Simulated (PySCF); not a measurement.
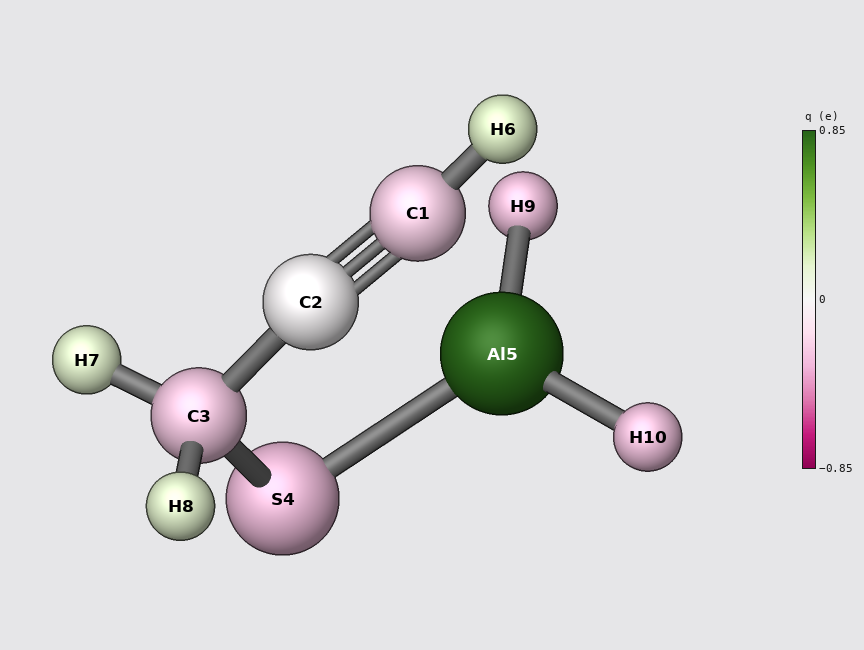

Atoms are coloured by their Mulliken charges. The computed structure is the end point of a PBE0-D3(BJ)/def2-SVP optimisation. No frequency run is at hand to confirm it as a minimum. Method: PBE0/IGLO-III, gas phase (PySCF 2.14.0).

Give the Mulliken charges atom by atom.

```tsv
atom	value (e)
C1	−0.23
C2	−0.02
C3	−0.26
S4	−0.29
Al5	0.83
H6	0.18
H7	0.17
H8	0.17
H9	−0.28
H10	−0.28
```

Mulliken values depend strongly on the basis set and can even reverse the polarity of a bond.

Run time: the PBE0/IGLO-III NMR shielding run behind this (10 atoms in its input) took 28 s of wall time on one thread of Arm Neoverse V1, with a peak memory of 0.94 GiB. The host was shared with other jobs, which can slow a run.
